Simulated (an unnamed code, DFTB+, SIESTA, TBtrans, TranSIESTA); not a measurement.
# Transport through diisocyanobenzene between two C chains (relaxed at zero bias, lead layers held), part 2 of 6

Which level of theory is enough for the transmission of diisocyanobenzene between two C chains (relaxed at zero bias, lead layers held)? The current runs along the third cell vector; the first and last atoms are layers of the leads.

SIESTA 5.4.2, the unnamed code, TranSIESTA 5.4.2, TBtrans 5.4.2 and DFTB+ 25.1 with libNEGF; PBE, numerical atomic orbitals (DZP), PseudoDojo norm-conserving files converted to PSML; other levels are named step by step (the session's first sound run).

So far. Step 2 (Relaxation with the leads held): The path lists 11 of the run's 12 geometries; the energy of the last one is missing from the table. From the first geometry to the last the energy changes by -1.56 eV.

### Step 3. The same cell by plane waves

This step: PBE, plane waves with PAW; transmission by layers (unnamed code).

Plane waves have no basis tied to the atoms, so this run checks the orbital bases from outside. It uses PAW potentials and a periodic cell whose end atoms stand for the leads. Level: PBE, plane waves with PAW; transmission by layers.

The input, input.yaml:

```yaml
crystal:
  lattice:
    - [10.8160157556, 0.0, 0.0]
    - [0.0, 9.0, 0.0]
    - [0.0, 0.0, 29.9957231111]
  atoms:
    - { symbol: C, position: [0.5000000114, 0.5000000001, 0.0213363751] }
    - { symbol: C, position: [0.5000000114, 0.5000000001, 0.0640091253] }
    - { symbol: C, position: [0.5000000114, 0.5000000001, 0.1066818756] }
    - { symbol: C, position: [0.5000000114, 0.5000000001, 0.1493546258] }
    - { symbol: C, position: [0.5000000114, 0.5000000001, 0.192027376] }
    - { symbol: C, position: [0.5000000114, 0.5000000001, 0.2347001262] }
    - { symbol: C, position: [0.5000000111, 0.4999999893, 0.2784941877] }
    - { symbol: C, position: [0.5000000089, 0.4999999758, 0.3220587566] }
    - { symbol: C, position: [0.5000000299, 0.4999999333, 0.3659230415] }
    - { symbol: "N", position: [0.5000000144, 0.4999999309, 0.4067910066] }
    - { symbol: C, position: [0.5000001207, 0.4999999311, 0.4519980295] }
    - { symbol: H, position: [0.2976505998, 0.499999568, 0.4579241321] }
    - { symbol: H, position: [0.7023497089, 0.5000005608, 0.4579240817] }
    - { symbol: C, position: [0.6140460658, 0.5000000441, 0.4766736388] }
    - { symbol: C, position: [0.3859542531, 0.4999998326, 0.4766736838] }
    - { symbol: C, position: [0.6140460502, 0.4999996588, 0.5233264142] }
    - { symbol: C, position: [0.3859543632, 0.5000000193, 0.5233264605] }
    - { symbol: H, position: [0.7023496874, 0.4999994579, 0.5420759225] }
    - { symbol: H, position: [0.2976507752, 0.5000004124, 0.542076002] }
    - { symbol: C, position: [0.5000002458, 0.4999997549, 0.5480021456] }
    - { symbol: "N", position: [0.5000003715, 0.4999997472, 0.5932077688] }
    - { symbol: C, position: [0.5000001593, 0.4999998689, 0.6340787771] }
    - { symbol: C, position: [0.5000000406, 0.4999999763, 0.6779404339] }
    - { symbol: C, position: [0.5000000199, 0.4999999976, 0.7215059278] }
    - { symbol: C, position: [0.5000000114, 0.5000000001, 0.7652998702] }
    - { symbol: C, position: [0.5000000114, 0.5000000001, 0.8079726204] }
    - { symbol: C, position: [0.5000000114, 0.5000000001, 0.8506453707] }
    - { symbol: C, position: [0.5000000114, 0.5000000001, 0.8933181209] }
    - { symbol: C, position: [0.5000000114, 0.5000000001, 0.9359908711] }
    - { symbol: C, position: [0.5000000114, 0.5000000001, 0.9786636214] }
kpoints:
  mp_grid: { grid: [1, 1, 3] }
hamiltonian:
  xc: pbe
scf:
  occupations: { method: fermi_dirac, width: 0.05 }
output:
  transmission:
    leads: [[0, 1]]
    e_range: [-2.0, 2.0]
    de: 0.05
    kmesh: [1, 1]
    reduced_basis: true
  write_potential: true
  write_density: true
  volumetric_format: npy
```

The run is started by

```sh
$ dft run input.yaml --threads 2 --pin off --max-ram 4096MiB --backend cpu --events-out ev --progress --plain --runs-dir out
```

Numbers of over 12 decimals in the logs are rounded to 6 here.

Log:

```text
Warning: the atoms were moved onto the symmetric positions of the space group found under crystal.symmetry.tolerance 1.0e-5 (fractional; no operation is sought that the atoms, as they stand in a round, miss by more than twice it, and no atom is moved by as much as it), and the run uses the moved positions. Before a round's move an operation carried an atom to 5.38e-5 Å from where it should land, the largest such dist [...]
Engine: dft, x86_64-unknown-linux-gnu
Pseudopotentials: kind: paw
Pseudopotential: C, paw, valence charge 4, recommended cutoff 420 eV (normal), C.paw
Pseudopotential: N, paw, valence charge 5, recommended cutoff 420 eV (normal), N.paw
Pseudopotential: H, paw, valence charge 1, recommended cutoff 420 eV (normal), H.paw
Functional definition: PBE
  parameter kappa = 0.804
  parameter beta = 0.066725
  exchange = pbe_x(kappa = kappa, mu = beta*pi^2/3)
  correlation = pbe_c(beta = beta)
Crystal: 30 atoms, lattice volume = 2919.908 Å³
Basis set: ecut = 420 eV, 57091 PW (Γ)
Bands: 85, of which v1, the nominal top of the filled ones, is band 55 counted from 1 (54 counted from 0)
Symmetry: 8 space group operations
Space group: Pmmm (ITA 47), of the structure as read, at distance tolerance 1.4e-4 Å
k-points: 2 of 3
Non-local potential: C, projectors of the file, l = 0: 2, l = 1: 2, l = 2: 1
Non-local potential: N, projectors of the file, l = 0: 2, l = 1: 2, l = 2: 1
Non-local potential: H, projectors of the file, l = 0: 2, l = 1: 1
PAW form: soft (Blöchl's): semilocal exchange-correlation on the pseudo side does not see the compensation charge
PAW one-centre angular grid: C, 110 points (default); XC on 64 Gauss nodes
PAW one-centre angular grid: N, 110 points (default); XC on 64 Gauss nodes
PAW one-centre angular grid: H, 110 points (default); XC on 64 Gauss nodes
Initial density: superposition of atomic densities (neutral atoms: chi_scale 0, normalization atom), corrected by the library's trained network
Initial wavefunctions: pseudopotential atomic-orbital guess
Functional: x = pbe(κ = 0.804, μ = 0.219515), c = pbe(β = 0.066725)
SCF iter   1: F=—  HF=-6834.813934 eV  |F-HF|=—  |Δ(HF+E_count)|=         —  Δρ=3.39e-3  dr2=1.58e0  ethr=1.77e-3  ⟨swp⟩=8.0  Hψ=875  notcnv=0  defer=37
preconditioner: auto → LDOS  [metal: Δε(μ)=0.123 eV  Ē_g=11.330 eV  σ=0.050 eV  W_gap=0.46  n_scr=206 (ndim 8)  ℏωp=6.5 eV  f_vac=0.802  D(μ)=11.99/eV (n_scr^D=32)  β→1.0]
SCF iter   2: F=—  HF=-6834.671651 eV  |F-HF|=—  |Δ(HF+E_count)|=   1.42e-1  Δρ=2.02e-3  dr2=3.36e-1  ethr=1.44e-3  ⟨swp⟩=2.5  Hψ=270  notcnv=0  defer=43
SCF iter   3: F=—  HF=-6834.661762 eV  |F-HF|=—  |Δ(HF+E_count)|=   9.89e-3  Δρ=1.47e-3  dr2=2.06e-1  ethr=3.06e-4  ⟨swp⟩=3.0  Hψ=230  notcnv=0  defer=43
SCF iter   4: F=—  HF=-6834.638375 eV  |F-HF|=—  |Δ(HF+E_count)|=   2.34e-2  Δρ=6.69e-4  dr2=3.47e-2  ethr=1.87e-4  ⟨swp⟩=2.0  Hψ=210  notcnv=0  defer=43
SCF iter   5: F=—  HF=-6834.641118 eV  |F-HF|=—  |Δ(HF+E_count)|=   2.74e-3  Δρ=3.36e-4  dr2=4.87e-3  ethr=3.15e-5  ⟨swp⟩=1.5  Hψ=197  notcnv=0  defer=43
SCF iter   6: F=—  HF=-6834.641762 eV  |F-HF|=—  |Δ(HF+E_count)|=   6.43e-4  Δρ=1.33e-4  dr2=7.23e-4  ethr=4.43e-6  ⟨swp⟩=2.0  Hψ=245  notcnv=0  defer=43
SCF iter   7: F=—  HF=-6834.642107 eV  |F-HF|=—  |Δ(HF+E_count)|=   3.46e-4  Δρ=3.53e-5  dr2=3.08e-5  ethr=6.57e-7  ⟨swp⟩=2.0  Hψ=211  notcnv=0  defer=43
SCF iter   8: F=—  HF=-6834.642249 eV  |F-HF|=—  |Δ(HF+E_count)|=   1.41e-4  Δρ=1.21e-5  dr2=4.49e-6  ethr=2.80e-8  ⟨swp⟩=2.0  Hψ=238  notcnv=0  defer=43
SCF iter   9: F=—  HF=-6834.642258 eV  |F-HF|=—  |Δ(HF+E_count)|=   9.59e-6  Δρ=4.71e-6  dr2=7.94e-7  ethr=4.08e-9  ⟨swp⟩=3.0  Hψ=277  notcnv=0  defer=43
SCF iter  10: F=—  HF=-6834.642261 eV  |F-HF|=—  |Δ(HF+E_count)|=   2.22e-6  Δρ=1.64e-6  dr2=1.64e-7  ethr=7.21e-10  ⟨swp⟩=3.0  Hψ=286  notcnv=0  defer=43
SCF iter  11: F=-6834.642261 eV  HF=-6834.642261 eV  |F-HF|=4.16e-8  |Δ(HF+E_count)|=   2.99e-7  Δρ=8.00e-7  dr2=5.28e-8  ethr=9.09e-11  ⟨swp⟩=36.0  Hψ=1665  notcnv=0
SCF 1 converged in 11 iterations: F = -6834.642261 eV  dr2 = 5.28e-8
  greatest PAW one-centre occupation: 0.792 electrons in one spin orbital (limit 2), on the N atom at site 20 (counted from 0), in its partial waves of l = 0
transmission: 5 of 43 steps passed
transmission: 9 of 43 steps passed
[...]
transmission: 43 of 43 steps passed
WARN: The output density's exchange-correlation potential varies sharply where the density is thin. Do not read a vacuum level from v_tot or v_xc, or from such a field of the output density. On a cell that repeats whose density bears no net charge and no dipole along the vacuum's axis use v_es (v_loc + v_h of the components); under efield.dipole_correction with no amplitude use v_es + v_field, which holds any externa [...]
SCF converged after 11 iterations
Free energy (F): -6834.642261 eV
Harris-Foulkes:  -6834.642261 eV  (|F-HF|=4.16e-8)
Internal energy: -6834.538094 eV  (E = F + TS)
E sigma→0 (E₀):  -6834.590177 eV
Entropy (-TS):   -0.104167 eV (-3.472 meV/atom)
Fermi energy:    -3.789875 eV
--- Per-component energies (eV) ---
  E_band       = -1379.041084
  E_kinetic    = 2437.286417
  E_local      = -17172.031264  (includes V_loc(G=0)·N_el)
  E_nonlocal   = 759.642968
  E_hartree    = 7189.946620
  E_xc         = -1273.845257
  E_vxc        = -1577.991338  (∫ρ·V_xc dr)
  E_paw        = -2642.639672  (= ΣΔE_a)
  E_vpaw       = -205.831586  (= ΣTr[D̂ρ^β])
  E_aug_tail   = -0.004898  (compensation charges beyond the density's cutoff)
  E_ewald      = 3867.106992
  E_smearing   = -0.104167  (= −TS)
  E_closure    = -0.000000  (closes the sum)
  Σ components = -6834.642261   (vs F -6834.642261, Δ=0.00e0)
--- Band table (eV) ---
  k-point 0: bands = [... 51 lower, -5.6889, -4.7648, -4.4854, -4.0855, -3.7851, -2.7927, -2.6313, -2.2584, ... 26 higher]
  k-point 1: bands = [... 51 lower, -5.4411, -4.8234, -4.7537, -3.7998, -3.7248, -3.0430, -2.7765, -1.8053, ... 26 higher]
--- Transmission ---
  basis      : 855 plane waves across, 43 finite elements along
  points     : 1, standing for a mesh of 1 x 1
  energies   : 81 from -2.000000 to 2.000000 eV about the Fermi level, 0.050000 eV apart; the leads are filled to 0.000000 eV, and channels, transmission and decay are at 0.000000 eV
  crystal 0  : C1, at the sites [0, 1], period 1.2800 Å, over 15.36 Å; its Hamiltonian steps by up to 5.3 meV
    offset         : up to 0.0000 Å between an atom of the period and one for which it stands
    channels       : 2.000000e0 a spin
    conductance    : none, the energies end too early or step too widely for 300 K: set another output.transmission.e_range or a lower de, or, where they end at an eighth of basis.ecutwfc, a higher one
  junction   : crystal 0 to crystal 0, 0.53 to 29.25 Å
    transmission   : 6.103962e-1 a spin
    conductance    : none, the energies end too early or step too widely for 300 K: set another output.transmission.e_range or a lower de, or, where they end at an eighth of basis.ecutwfc, a higher one
```

Run time: 35 min. Hardware: 2 threads of Intel Xeon 6975P-C (Granite Rapids), shared host; peak memory 3.5 GiB; 61 min of CPU time.

This step gave:

| Item | Value |
| --- | --- |
| free energy | -6834.6423 eV |
| transmission at the Fermi level | 0.6104 |

One spin. Transmission against energy, zero at the Fermi level:

```
energy (eV)  transmission
    -2.0000         0.843
    -1.7500         0.720
    -1.5000         0.625
    -1.2500         0.569
    -1.0000         0.547
    -0.7500         0.551
    -0.5000         0.570
    -0.2500         0.592
     0.0000         0.610
     0.2500         0.622
     0.5000         0.627
     0.7500         0.632
     1.0000         0.643
     1.2500         0.664
     1.5000         0.701
     1.7500         0.754
     2.0000         0.823
```

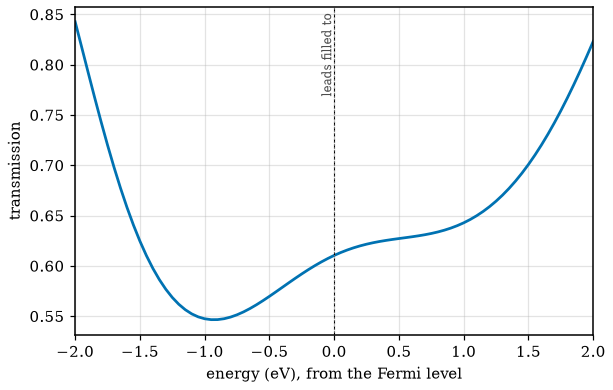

Transmission, plotted against energy.

One spin. The open channels of the lead stays at 2 for energy from -2 to 2 eV.

The transmission at the Fermi level is 0.610.

### Step 4. The electrode

This step: PBE, numerical atomic orbitals (DZP), PseudoDojo norm-conserving files converted to PSML; periodic bulk run (SIESTA 5.4.2).

System of this step: principal layer of the lead. The cell holds 6 atoms: 6 C. Its edges and angles: a = 10.816 Å, b = 9.000 Å, c = 7.680 Å, α = 90.0°, β = 90.0°, γ = 90.0°. Vacuum lies along a and b. The structure's axis is c.

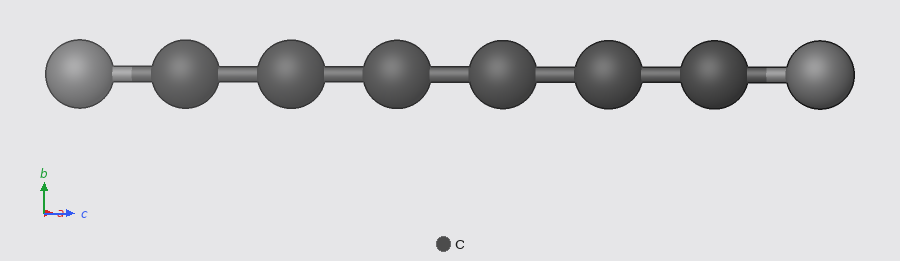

The cell of this step (carbon dark grey). Some periodic images of atoms are drawn too.

The half-infinite leads enter through self-energies, which come from the Hamiltonian of one bulk principal layer. This run also gives the lead's Fermi level, to which the junction is matched.

The input, ELEC.fdf:

```
SystemLabel ELEC
NumberOfAtoms 6
NumberOfSpecies 3
%block ChemicalSpeciesLabel
  1 6 C
  2 7 N
  3 1 H
%endblock ChemicalSpeciesLabel
LatticeConstant 1.0 Ang
%block LatticeVectors
  10.816016 0.000000 0.000000
  0.000000 9.000000 0.000000
  0.000000 0.000000 7.680000
%endblock LatticeVectors
AtomicCoordinatesFormat Ang
%block AtomicCoordinatesAndAtomicSpecies
  5.408008 4.500000 0.640000 1
  5.408008 4.500000 1.920000 1
  5.408008 4.500000 3.200000 1
  5.408008 4.500000 4.480000 1
  5.408008 4.500000 5.760000 1
  5.408008 4.500000 7.040000 1
%endblock AtomicCoordinatesAndAtomicSpecies
XC.Functional GGA
XC.Authors PBE
PAO.BasisSize DZP
PAO.EnergyShift 0.01 Ry
PAO.SplitNorm 0.15
Mesh.Cutoff 300 Ry
ElectronicTemperature 300 K
Spin non-polarized
MaxSCFIterations 200
SCF.MustConverge true
SCF.DM.Tolerance 0.0001
SCF.H.Tolerance 0.001 eV
SCF.Mixer.Method Pulay
SCF.Mixer.Weight 0.1
SCF.Mixer.History 10
WriteMullikenPop 1
%block kgrid.MonkhorstPack
  1 0 0 0.0
  0 1 0 0.0
  0 0 40 0.0
%endblock kgrid.MonkhorstPack
Diag.ParallelOverK true
TS.HS.Save true
TS.DE.Save true
```

The run is started by

```sh
$ OMP_NUM_THREADS=1 mpirun -n 2 siesta ELEC.fdf > dzp.lead.out
```

Log:

```text
[set-up: chosen lines alone; mixer, timer, moment and ruler lines and repeats of a warning are left out throughout]
                           *  WELCOME TO SIESTA  *
reinit: Reading from file ELEC.fdf
reinit: System Label: ELEC
%block PAO.Basis                 # Define Basis set
# WARNING: This information might be incomplete!
C                     2                    # Species label, number of l-shells
 n=2   0   2                         # n, l, Nzeta
   4.484      3.048
   1.000      1.000
 n=2   1   2 P   1                   # n, l, Nzeta, Polarization, NzetaPol
   5.436      3.692
   1.000      1.000
N                     2                    # Species label, number of l-shells
 n=2   0   2                         # n, l, Nzeta
   3.944      2.617
   1.000      1.000
 n=2   1   2 P   1                   # n, l, Nzeta, Polarization, NzetaPol
   4.781      3.167
   1.000      1.000
H                     1                    # Species label, number of l-shells
 n=1   0   2 P   1                   # n, l, Nzeta, Polarization, NzetaPol
   5.233      3.529
   1.000      1.000
%endblock PAO.Basis
siesta: System type = chain
initatomlists: Number of atoms, orbitals, and projectors:      6    78    48
redata: Spin configuration                          = none
redata: Mesh Cutoff                                 =   300.0000 Ry
redata: Max. number of SCF Iter                     =      200
Total number of electrons:    24.000000
siesta: k-grid: Number of k-points = 21
Attempting to read DM from file... Failed...
InitMesh: MESH = 120 x 96 x 90 = 1036800
InitMesh: Mesh cutoff (required, used) =   300.000   314.456 Ry
[...]
iscf     Eharris(eV)        E_KS(eV)     FreeEng(eV)     dDmax    Ef(eV) dHmax(eV)
   scf:    1     -981.217983     -973.692950     -973.696635  1.930650 -6.345013  3.820479
   scf:    2     -973.998095     -973.847578     -973.851263  0.010754 -6.102756  3.247101
   scf:    3     -974.535138     -974.262910     -974.266591  0.067556 -4.767439  0.082179
   scf:    4     -974.116184     -974.200669     -974.204352  0.031272 -5.421374  1.284445
   scf:    5     -974.304736     -974.263337     -974.267018  0.028377 -4.843823  0.020228
mix: Pulay -- inversion failed, > SVD [rank/size] 2 / 4
   scf:    6     -974.263358     -974.263351     -974.267031  0.000473 -4.834228  0.000447
   scf:    7     -974.263351     -974.263351     -974.267031  0.000014 -4.834272  0.000463
SCF Convergence by DM+H criterion
max |DM_out - DM_in|         :     0.0000137792
max |H_out - H_in|      (eV) :     0.0004628392
SCF cycle converged after 7 iterations
[...]
siesta: E_KS(eV) =             -974.2634
[...]
Max    0.000000    constrained
[...]
siesta: Final energy (eV):
siesta:  Band Struct. =    -314.581965
siesta:       Kinetic =     656.701043
siesta:       Hartree =    1387.070221
siesta:         Edftu =       0.000000
siesta:       Eso     =       0.000000
siesta:    Ext. field =       0.000000
siesta:         Exch. =    -314.770928
siesta:         Corr. =     -28.551387
siesta:     Bulk bias =       0.000000
siesta:   Exch.-corr. =    -343.322315
siesta:  Ion-electron =   -3371.865349
siesta:       Ion-ion =     697.153048
siesta:       Ekinion =       0.000000
siesta: D3 dispersion =       0.000000
siesta:         Total =    -974.263351
siesta:         Fermi =      -4.834272
[...]
WARNING: BASIS_ENTHALPY and BASIS_HARRIS_ENTHALPY files are deprecated. They will be removed in future releases.
[...]
Mulliken Atomic Populations:
Atom #   charge [q] valence [e]  Species
     1    -0.000000    4.000000  C
     2     0.000000    4.000000  C
     3    -0.000000    4.000000  C
     4     0.000000    4.000000  C
     5    -0.000000    4.000000  C
     6     0.000000    4.000000  C
--------------------
 Total     0.000000
[...]
Job completed
Job completed
```

Numbers from this step:

| Property | Result |
| --- | --- |
| free energy | -974.2670 eV |
| Fermi energy | -4.834 eV |
| orbitals | 78 |
| largest coupling past the next principal layer | 0 eV |

SIESTA lists orbital radii in bohr. The longest on the lead's atoms, 5.44 bohr, is 2.88 Å, so two such orbitals overlap up to 5.75 Å; the nearest atoms of layers two apart are 8.96 Å apart. The projectors of the pseudopotentials let the Hamiltonian reach a little farther than the overlap.

A principal layer may touch only the next one. The stored Hamiltonian has no element past the next layer.

(Part 2 of 6 ends here.)

[Logs are printed without paths, hosts, clocks, repeated set-up lines and the standing remarks that a program may print on its own settings, such as how far it seeks lower states.]

[Hosts, paths, dates, database ids (printed as entryN), source tags and the programs' standing remarks are cut or masked in the printed files.]

[The hand estimate by Mott's formula is printed only where it lies within 25 % of the full integral.]
